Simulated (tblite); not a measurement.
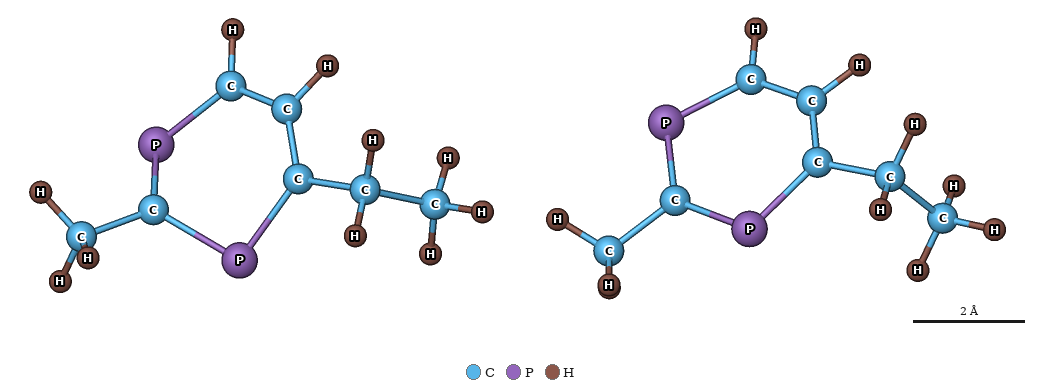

Two geometries of C₇H₁₀P₂, drawn at one scale. One is the start of a relaxation, the other its converged end. A ball-and-stick model, seen at a tilt.

These are results of tblite, GFN2-xTB geometry optimisation, gas phase, not measurements. 

Q: Which of the two is the end point?

A: The right one is the relaxed one. A P atom moves most after the best rigid fit: 1.05 Å. By element the largest moves are P 1.05 Å, H 0.73 Å, C 0.38 Å. Among the contacts that change: C–P 1.853 → 1.747 Å, C–P 1.829 → 1.732 Å, C–C 1.419 → 1.383 Å, C–C 1.489 → 1.510 Å. Bond angles that change, for instance: P–C–P 116.1° → 129.6°, C–P–C 97.2° → 104.6°, C–P–C 97.6° → 103.4°. The energy falls by 152.9 kJ/mol in 111 geometry steps.

Time and hardware: the GFN2-xTB geometry optimisation behind this (19 atoms in its input) took 1 s on one thread of Arm Neoverse V1, with a peak memory of 0.18 GiB. The host was shared with other jobs.
